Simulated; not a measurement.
# Neighbours in LaGaS₃, shell by shell

LaGaS₃ (space group Pm3̄m, No. 221), with a = 4.679 Å. Cell and atoms were relaxed with PBEsol.

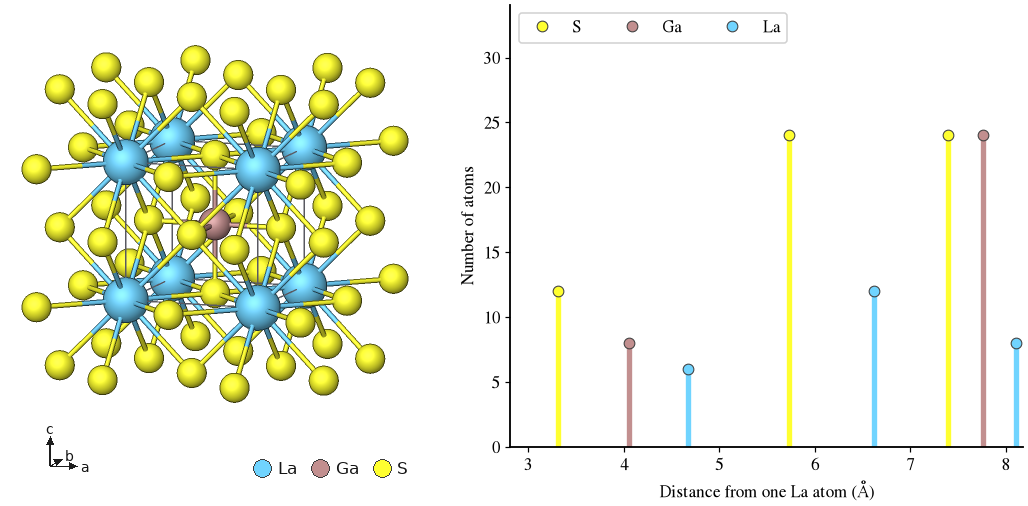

Counting outward from one La, the atoms come in shells: 12 S at 3.31 Å, 8 Ga at 4.05 Å, 6 La at 4.68 Å and 24 S at 5.73 Å. A pair distribution function has its peaks at these distances, each broadened by the atoms' motion. The nearest other La atoms lie 4.68 Å away, 1.41 times as far as the first shell.

| distance (Å) | element | atoms |
| --- | --- | --- |
| 3.308 | S | 12 |
| 4.052 | Ga | 8 |
| 4.679 | La | 6 |
| 5.730 | S | 24 |
| 6.617 | La | 12 |
| 7.397 | S | 24 |
| 7.759 | Ga | 24 |
| 8.104 | La | 8 |

This arrangement was built for the calculation; it isn't taken from a measured crystal.

Measured cost: 3.3 s on 8 threads of Arm Neoverse V1, shared host (cell relaxation, PBEsol, LaGaS3, 5 atoms, k-mesh 8×8×8, cutoff 420 eV).
